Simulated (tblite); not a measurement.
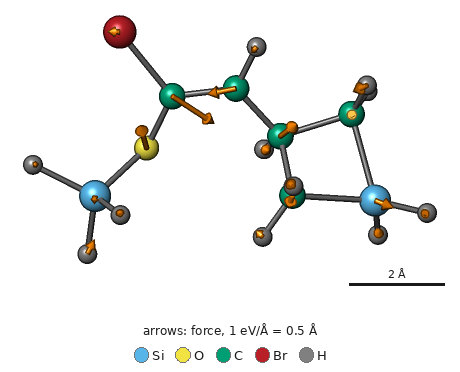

Starting geometry of C5H11BrOSi2 with the computed forces as orange arrows. Style: ball-and-stick. Shown face on.

Computed with tblite 0.8.0, GFN2-xTB geometry optimisation, gas phase. 

**Is this structure relaxed? If not, where do the atoms go?**

It isn't relaxed: the largest force vector, on a C atom, is 2.52 eV/Å. The final displacements have little in common with the starting forces (cosine between the two patterns 0.12). The atom that moves furthest after the best rigid fit is an H atom (1.90 Å). By element the largest moves are H 1.90 Å, Br 1.07 Å, Si 0.97 Å, C 0.86 Å, O 0.50 Å. Among the contacts that change: Br–Si 3.542 → 3.311 Å, C–O 1.398 → 1.320 Å, Br–C 1.869 → 1.931 Å, O–Si 1.670 → 1.638 Å. Among the angles between lasting bonds that change: Si–O–C 119.7° → 132.8°, O–Si–H 108.3° → 96.8°, H–Si–H 108.3° → 114.6°. Among other motions, torsion angles change about C–O by about 55°, C–C by about 50°. The energy falls by 61.5 kJ/mol in 187 geometry steps. Cost: 3.7 s on 1 thread of Arm Neoverse N1, with other jobs on the host.
